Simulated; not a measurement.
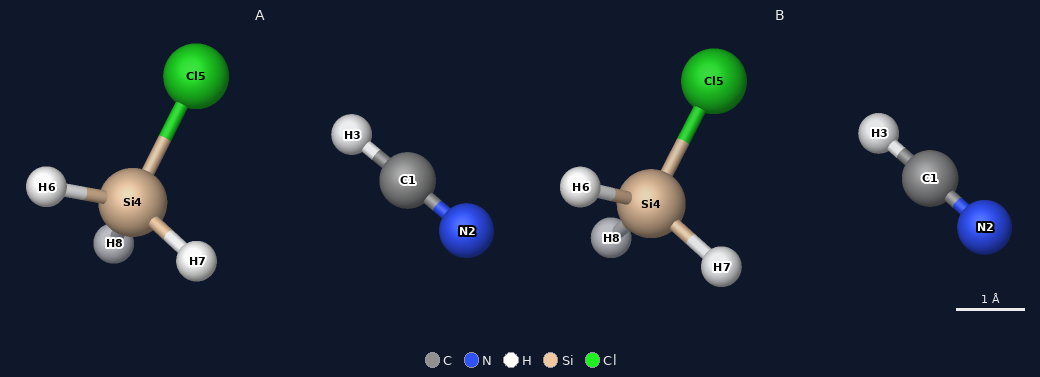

Two geometries of CH$_{4}$ClNSi, drawn at one scale. One is the start of a relaxation, the other its converged end. The picture is a ball-and-stick view, seen at a tilt.

All numbers below come from RKS PBE0-D4/def2-TZVP. Set-up: force threshold 0.005 eV/Å; at most 200 steps.

**Which of the two is the end point?**

Structure B is the relaxed one. The largest moves after the best rigid fit, 0.34 Å, are those of H7 and H8. Largest moves by element: H 0.34 Å, N 0.24 Å, Cl 0.19 Å, C 0.11 Å, Si 0.06 Å. Among the contacts that change: Si4–Cl5 2.099 → 2.067 Å, C1–N2 1.168 → 1.146 Å, C1–H3 1.093 → 1.072 Å, Si4–H6 1.498 → 1.479 Å. The energy falls by 1.36 kcal/mol in 23 accepted moves (26 points after the start). The largest force component goes from 1.7 to 0.0011 eV/Å. The line search rejected the trial steps at points 9, 11, 21 of the run, counted from 0.

Limits of the set-up: the start holds two separate molecules, 2.5 Å apart at their closest, whose relative position is a soft coordinate.

Time and hardware: the PBE0-D4/def2-TZVP relaxation behind this (8 atoms in its input) took 46 s on 4 threads of Arm Neoverse V2. The command was `dft run in.yaml --threads 4 --pin off --events-out ev --progress --plain --max-ram 9574MiB`. The host was shared, so the time is rough. The program was a development build.
